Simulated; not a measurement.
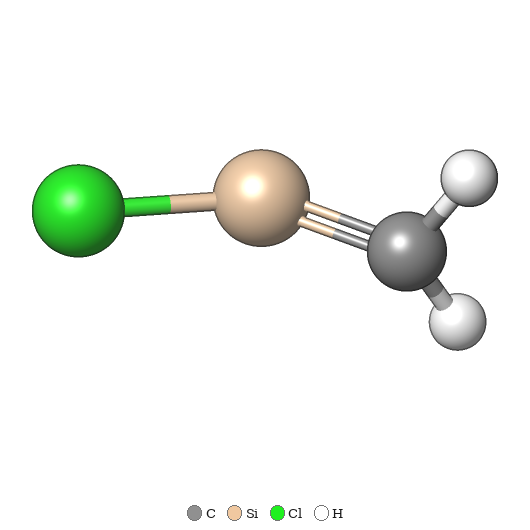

Ball-and-stick drawing of a structure. Multiple sticks mark multiple bonds (one Kekulé form).

State: charge +1, singlet. The geometry was computed by an optimisation with PBE0-D4/def2-TZVP. No frequency run is at hand to confirm it as a minimum.

> Give the formula.

CH2ClSi(+), 5 atoms: 1 carbon, 2 hydrogen, 1 chlorine and 1 silicon.

> What is its SMILES?

C=[Si+]Cl

> How many sets of symmetry-equivalent atoms are there?

4: 1 C, 1 Si, 1 Cl, 2 H.

> Give the symmetry (Schoenflies symbol).

Cs.

> How many bonds of each kind are drawn?

2 C–H, 1 C–Si, 1 Cl–Si.

The PBE0-D4/def2-TZVP relaxation behind this (5 atoms in its input) took 25 s on 2 threads of Arm Neoverse V1. The host was shared, so the time is rough. The program was a development build.
